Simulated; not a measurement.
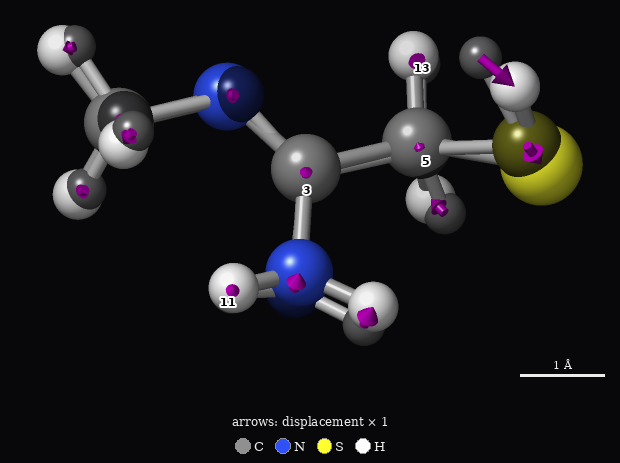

A relaxation of C$_{3}$H$_{8}$N$_{2}$S. The starting structure is drawn faded, the final one solid; purple arrows show the displacements, at their true length. The two geometries are superimposed by the best rigid fit.

The picture is a ball-and-stick view, seen at a tilt.

The run was meant to prepare an end point of a later path (inversion) calculation, from a guessed geometry; whether the relaxed structure still is that end point isn't judged here.

The calculation used an electronic-structure code, RKS B3LYP/def2-SVP. Set-up: no spin polarisation; force threshold 0.015 eV/Å; at most 40 steps.

Q: What happened in the run?

A: The largest move after the best rigid fit is that of an H atom, 0.54 Å. Largest moves by element: H 0.54 Å, S 0.36 Å, N 0.28 Å, C 0.17 Å. Near-neighbour distances that change, for instance: C–N 1.466 → 1.379 Å, C–N 1.500 → 1.445 Å, C–H 1.151 → 1.096 Å, H–N 0.961 → 1.016 Å. Bond angles that change, for instance: H–C–H 115.9° → 106.7°, C–N–H 109.7° → 118.1°, N–C–H 104.2° → 110.1°. Among other motions, groups turn about C–C by about 20°. Over 11 geometry steps the energy falls by 0.463 eV. Largest force component: 4.9 eV/Å at the start, 0.0089 eV/Å at the end. Cost: 91 s on 2 threads of Arm Neoverse N1, with other jobs on the host, peak memory 0.33 GiB.
